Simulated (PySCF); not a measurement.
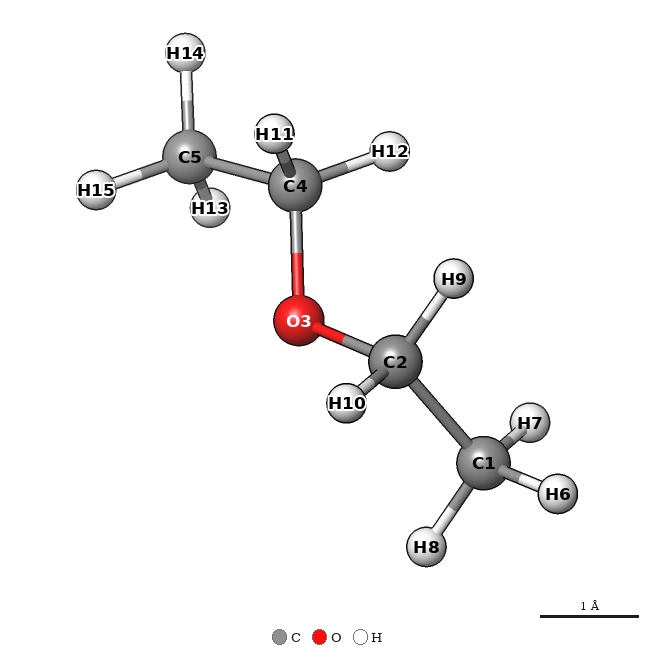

Orthographic view with a scale bar. Geometry: an image of a reaction path computed with GFN2-xTB, not a minimum.

Reconstruct the coordinates (Å) as seen: x to the right, y up, z towards the viewer, origin at the mean of the atomic positions.

```xyz
15
C4H10O
C    1.45  -1.77   0.36
C    0.55  -0.72   1.00
O   -0.45  -0.30   0.09
C   -0.48   1.09  -0.14
C   -1.57   1.38  -1.16
H    2.22  -2.09   1.06
H    1.93  -1.35  -0.52
H    0.87  -2.63   0.06
H    1.15   0.13   1.34
H    0.05  -1.15   1.88
H   -0.70   1.62   0.80
H    0.49   1.44  -0.52
H   -1.36   0.86  -2.09
H   -1.61   2.45  -1.35
H   -2.53   1.04  -0.79
```

Timing: the PBE0/pcSseg-1 NMR shielding run behind this (15 atoms in its input) took 9.2 s of wall time on one thread of Arm Neoverse V1, with a peak memory of 0.68 GiB. The host was shared with other jobs, which can slow a run.
